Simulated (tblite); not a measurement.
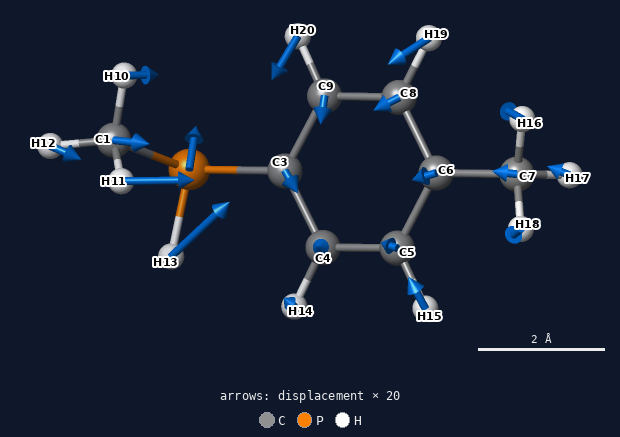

This is a relaxation of C$_{8}$H$_{11}$P. The starting structure is drawn; blue arrows show the displacements, magnified 20 times. The two geometries are superimposed by the best rigid fit.

Style: ball-and-stick. Shown at a tilt.

Level of theory: GFN2-xTB geometry optimisation, gas phase (tblite 0.8.0). 

**Atoms of which element are displaced furthest, and by how much?**

Hydrogen: up to 0.071 Å, against 0.042 Å for phosphorus.

**What did the optimiser do to the structure, and how much energy did it gain?**

The energy falls by 2.12 kcal/mol in 32 geometry steps. An H atom moves most after the best rigid fit: 0.071 Å. Largest moves by element: H 0.071 Å, P 0.042 Å, C 0.033 Å. Among the contacts that change: C–P 1.808 → 1.830 Å, C–C 1.409 → 1.389 Å, H–P 1.417 → 1.401 Å, C–H 1.103 → 1.088 Å. Bond angles that change, for instance: C–P–H 99.4° → 95.1°, H–C–H 106.0° → 109.0°.

Run time: the GFN2-xTB geometry optimisation behind this (20 atoms in its input) needed 0.24 s of wall time on one thread of Arm Neoverse V1, with a peak memory of 0.18 GiB. The host was shared with other jobs, which can slow a run.
